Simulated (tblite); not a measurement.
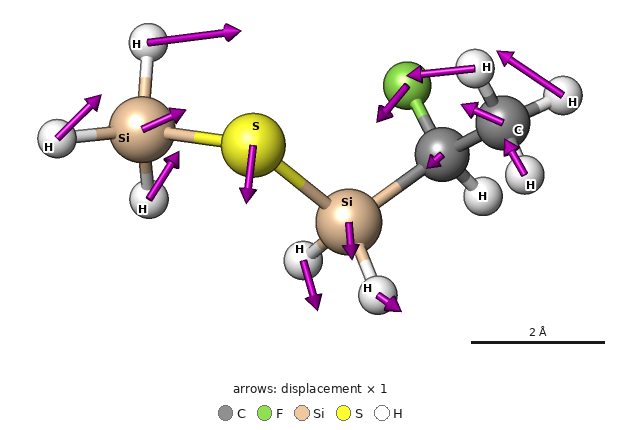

A relaxation of C$_{2}$H$_{9}$FSSi$_{2}$. The starting structure is drawn; purple arrows show the displacements, at their true length. The two geometries are superimposed by the best rigid fit.

A ball-and-stick model, seen face on.

Method: GFN2-xTB geometry optimisation, gas phase in tblite. 

Atoms of which element are displaced furthest, and by how much?

Hydrogen: up to 1.59 Å, against 0.91 Å for sulfur.

What happened in the run?

Over 177 geometry steps the energy falls by 35.0 kJ/mol. The atom that moves furthest after the best rigid fit is an H atom (1.59 Å). By element the largest moves are H 1.59 Å, S 0.91 Å, F 0.78 Å, Si 0.75 Å, C 0.72 Å. Among the contacts that change: C–Si 1.859 → 1.923 Å, H–Si 1.488 → 1.455 Å, C–H 1.122 → 1.089 Å, C–C 1.492 → 1.517 Å. Among the angles between lasting bonds that change: S–Si–H 112.3° → 101.5°, H–Si–H 107.5° → 114.4°, H–Si–H 108.1° → 112.9°. Groups turn about S–Si by about 55°, S–Si by about 25°.

Cost: the GFN2-xTB geometry optimisation behind this (15 atoms in its input) took 2.1 s (wall time) on one thread of Arm Neoverse N1, with a peak memory of 0.18 GiB. The host was shared, so the time is rough.
